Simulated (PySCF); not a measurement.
Run report: Si₂H₅BrO, NMR shielding calculation

- system: Si₂H₅BrO
- method: GIAO BHandHLYP/6-31G* NMR shielding, non-relativistic, gas phase (PySCF 2.14.0)

The geometry comes from this level: GFN2-xTB. It belongs to a series of runs on one base structure; here: BHandHLYP/6-31G*; aux def2-universal-jkfit; guess sap. Figures and captions count atoms from 1; the log counts them from 0 in places.

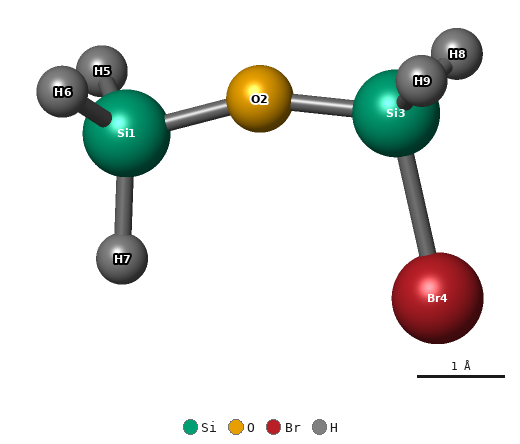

Figure 1. The input geometry (ball-and-stick view, seen at a tilt; atoms are numbered from 1 in the order of the input). Bond lengths as drawn: Br–Si 2.20 Å, H–Si 1.45 to 1.46 Å and O–Si 1.60 to 1.63 Å.

**The input**
```
{"job": {"kind": "nmr", "xc": "BHandHLYP", "basis": "6-31G*", "pop": true, "scf": {"aux": "def2-universal-jkfit", "guess": "sap"}}, "charge": 0, "multiplicity": 1}
Si    -1.610043    -0.128543    -0.182531
O     -0.099403     0.257890     0.297749
Si     1.502640     0.280254     0.337154
Br     2.227329    -1.148787    -1.172451
H     -2.156609     1.128213    -0.682977
H     -2.243359    -0.610075     1.039943
H     -1.493233    -1.150437    -1.217131
H      1.955183     1.594660    -0.074347
H      1.931056    -0.217182     1.629412
```

The first line tells a small driver script what to run in PySCF; the rest is the geometry in Å.

Launched with:
```bash
OMP_NUM_THREADS=1 python <driver script> task.json out
```

**What the program printed**
```
final grid: 75000 points
cycle   1  E = -3224.9538960585  dE =  4.626e+00  |g| = 4.029e+00  |ddm| = 1.177e+01
cycle   2  E = -3209.0368812637  dE =  1.592e+01  |g| = 7.723e+00  |ddm| = 1.412e+01
cycle   3  E = -3229.9643278036  dE = -2.093e+01  |g| = 2.220e+00  |ddm| = 7.788e+00
cycle   4  E = -3230.9728335100  dE = -1.009e+00  |g| = 6.180e-01  |ddm| = 1.645e+00
cycle   5  E = -3231.0689228506  dE = -9.609e-02  |g| = 3.380e-01  |ddm| = 9.515e-01
cycle   6  E = -3231.0900307660  dE = -2.111e-02  |g| = 6.248e-02  |ddm| = 3.412e-01
cycle   7  E = -3231.0907977960  dE = -7.670e-04  |g| = 1.636e-02  |ddm| = 7.508e-02
cycle   8  E = -3231.0908651424  dE = -6.735e-05  |g| = 4.365e-03  |ddm| = 2.126e-02
cycle   9  E = -3231.0908707214  dE = -5.579e-06  |g| = 6.959e-04  |ddm| = 6.503e-03
cycle  10  E = -3231.0908709010  dE = -1.796e-07  |g| = 1.849e-04  |ddm| = 1.575e-03
cycle  11  E = -3231.0908709098  dE = -8.858e-09  |g| = 2.884e-05  |ddm| = 2.905e-04
cycle  12  E = -3231.0908709101  dE = -2.769e-10  |g| = 6.238e-06  |ddm| = 4.565e-05
converged SCF energy = -3231.0908709101

GIAO shielding tensors (ppm)
atom      isotropic    diamagn.    paramagn.     s11        s22        s33       span
  0 Si     448.079     880.121    -432.042    422.828    430.038    491.370     68.542
  1 O      303.127     396.943     -93.816    241.401    298.784    369.196    127.794
  2 Si     434.726     878.729    -444.003    412.212    427.677    464.290     52.078
  3 Br    2700.681    3125.130    -424.449   2407.356   2797.548   2897.140    489.785
  4 H       27.438      29.783      -2.345     23.725     25.747     32.840      9.115
  5 H       27.441      29.742      -2.302     23.700     25.736     32.885      9.185
  6 H       27.303      30.267      -2.964     23.048     27.396     31.464      8.416
  7 H       27.011      29.041      -2.029     22.428     25.395     33.212     10.784
  8 H       27.020      29.022      -2.002     22.427     25.402     33.230     10.804
```

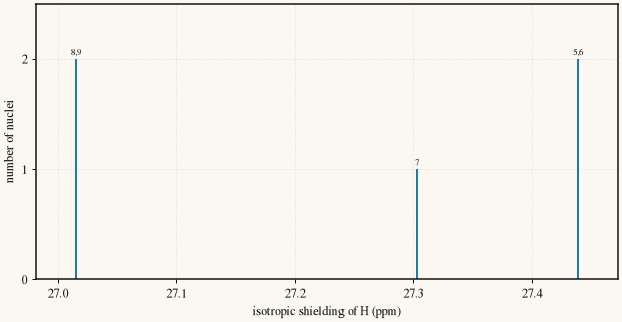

Figure 2. Isotropic shieldings of the hydrogen nuclei in this fixed geometry, labelled by atom number; shielding grows to the right, so chemical shift grows to the left. The least shielded is H8 (27.0 ppm), the most shielded H6 (27.4 ppm).

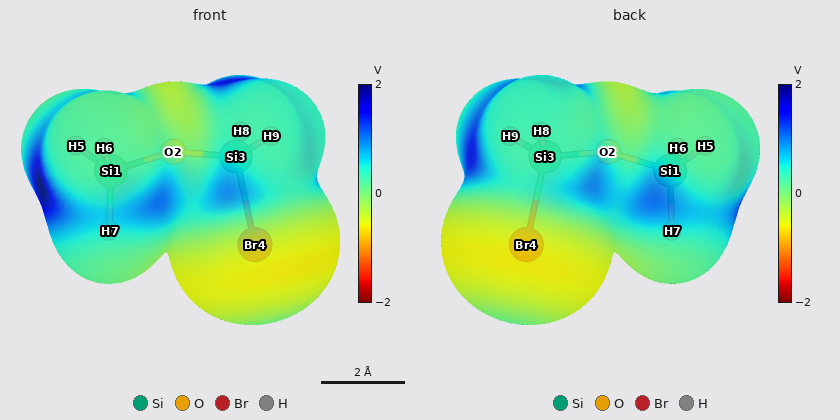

Figure 3. The molecular electrostatic potential painted on the density surface at 0.002 e/bohr³, seen at a tilt and from behind; red is negative and blue positive. Its dipole moment is 1.80 D.

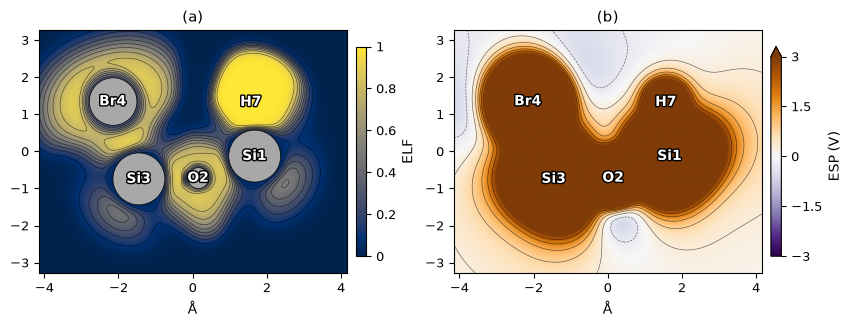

Figure 4. (a) ELF; (b) electrostatic potential on the plane of atoms Si1, O2 and Si3. Grey discs, where drawn, cover atomic cores. Atoms in the plane: Si, O, Br and H. Si–H (1.46 Å): the ELF climbs to about 1 towards the hydrogen, as it does in any bond to H.

**Summary**

| quantity | value |
| --- | --- |
| outcome | converged |
| total energy | −3231.090871 hartree |
| HOMO | −9.35 eV |
| LUMO | 1.08 eV |
| dipole moment | 1.80 D |
| isotropic shielding, Si | 434.7 to 448.1 ppm |
| isotropic shielding, O | 303.1 ppm |
| isotropic shielding, Br | 2700.7 ppm |
| isotropic shielding, H | 27.0 to 27.4 ppm |
| hardware | 1 CPU thread, shared host |
| wall time | 12 s |
| peak memory | 0.47 GiB |

**Notes**

Settings chosen away from the usual ones: BHandHLYP/6-31G*; aux def2-universal-jkfit; guess sap. Spin–orbit coupling is left out, which matters for the heavy atoms.

Hardware used: one thread of Arm Neoverse V1. The machine was shared with other jobs.
